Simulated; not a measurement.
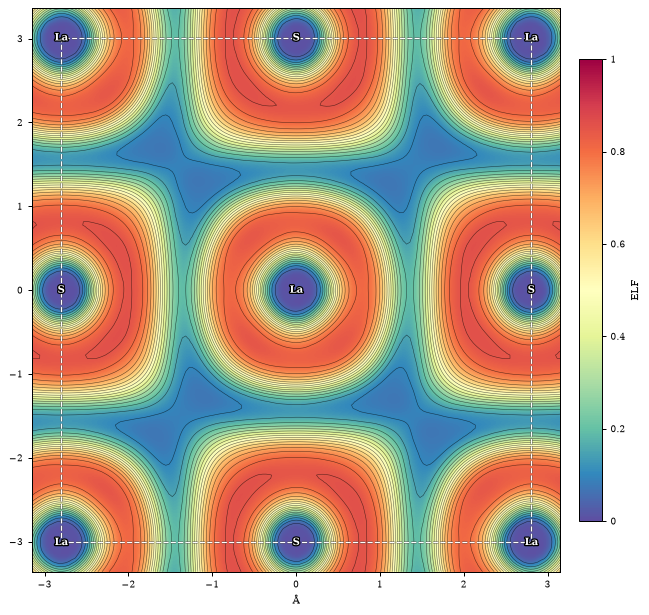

The picture shows: LaS. Electron localisation function on the (001) plane of the conventional cell.

Space group Fmm2; a generated structure, not necessarily the stable one; built by placing these elements on a known structure type; changed on purpose from its base cell (mode 4 frozen in at -0.036 Å, strain +e along z and -e/2 along x and y -0.0467); computed without spin polarisation.

All numbers below come from an electronic-structure code, DFT PBE, scalar-relativistic, plane waves, PAW.

Q: What does the map show?

A: The plane passes through La and S nuclei.
La–S (2.80 Å): the ELF peaks at about 0.85 in the valence shell of S, 0.8 Å from its nucleus, and drops to about 0.20 between the two atoms: no localised pair shows between them.
La–S (3.01 Å): the ELF peaks at about 0.85 in the valence shell of S, 0.8 Å from its nucleus, and drops to about 0.15 between the two atoms; no shared electron pair shows on this line.
The features right at La lie inside the PAW spheres, where the map follows smoothed inner orbitals and isn't to be read closely.

Q: Does the calculation give a band gap?

A: It is gapless in this calculation (a metal or semimetal).

Time and hardware: the PBE single point behind this (2 atoms in its input) took 32 s of wall time on 2 threads of Arm Neoverse N1, with a peak memory of 0.62 GiB. The command was `dft run input.yaml --threads 2 --pin off --max-ram 5120MiB --backend cpu --events-out ev --progress --plain --runs-dir out`. The host was shared with other jobs. The program was a development build.
